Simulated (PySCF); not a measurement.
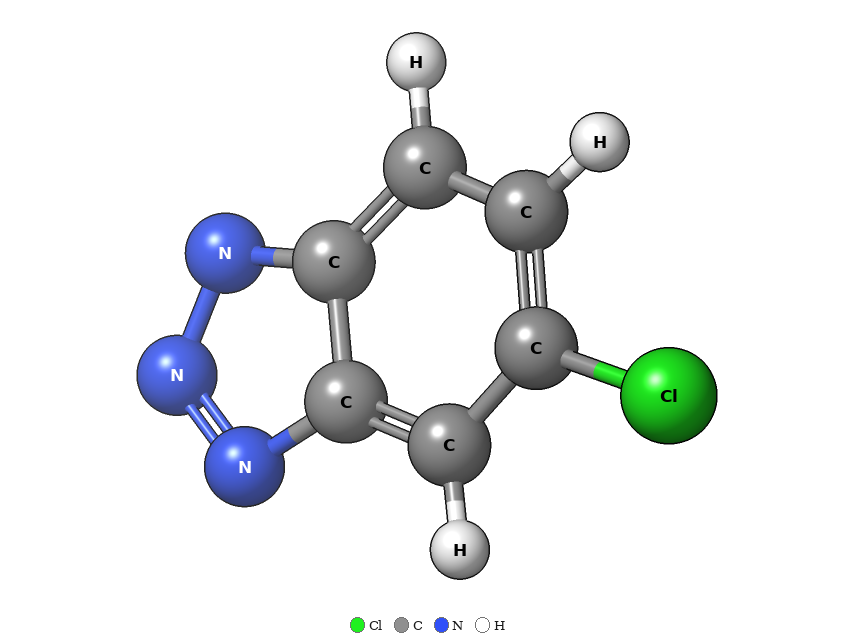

The species has charge −1 and is a spin singlet. The computed structure is the end point of a GFN2-xTB optimisation. No frequency run is at hand to confirm it as a minimum. Method: CAM-B3LYP/def2-SVPD, gas phase (PySCF 2.14.0).

> Estimate the HOMO energy (Kohn–Sham orbital).

−3.42 eV.

> Estimate the mean static polarisability.

109.8 bohr³.

Run time: the TDDFT CAM-B3LYP/def2-SVPD run behind this (13 atoms in its input) took 70 s on one thread (processor not recorded).
